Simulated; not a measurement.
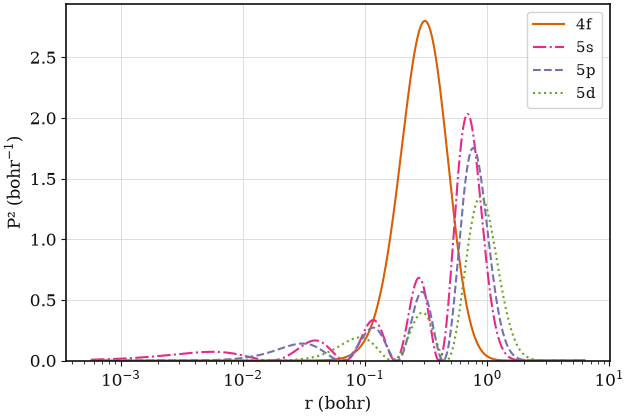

Ra³⁺ (Z = 88, 85 electrons) in the configuration [Xe] 4f14 5d10 6s2 6p5. Method: scalar-relativistic Kohn-Sham, SOGGA, spin-unpolarised, spherical densities, point nucleus; computed with the in-house radial solver.

The plot shows the radial probability densities P² of 5s, 5p, 4f and 5d.

Question: Describe it and give its main numbers.

Answer: 4f: outer maximum at 0.308 bohr, ⟨r⟩ = 0.388 bohr, 0 nodes, eigenvalue −297.1 eV; 5s: outer maximum at 0.688 bohr, ⟨r⟩ = 0.731 bohr, 4 nodes, eigenvalue −266.9 eV; 5p: outer maximum at 0.765 bohr, ⟨r⟩ = 0.825 bohr, 3 nodes, eigenvalue −184.0 eV; 5d: outer maximum at 0.881 bohr, ⟨r⟩ = 0.993 bohr, 2 nodes, eigenvalue −93.5 eV.

The run behind this took 0.16 s (wall time) on one thread (processor not recorded).
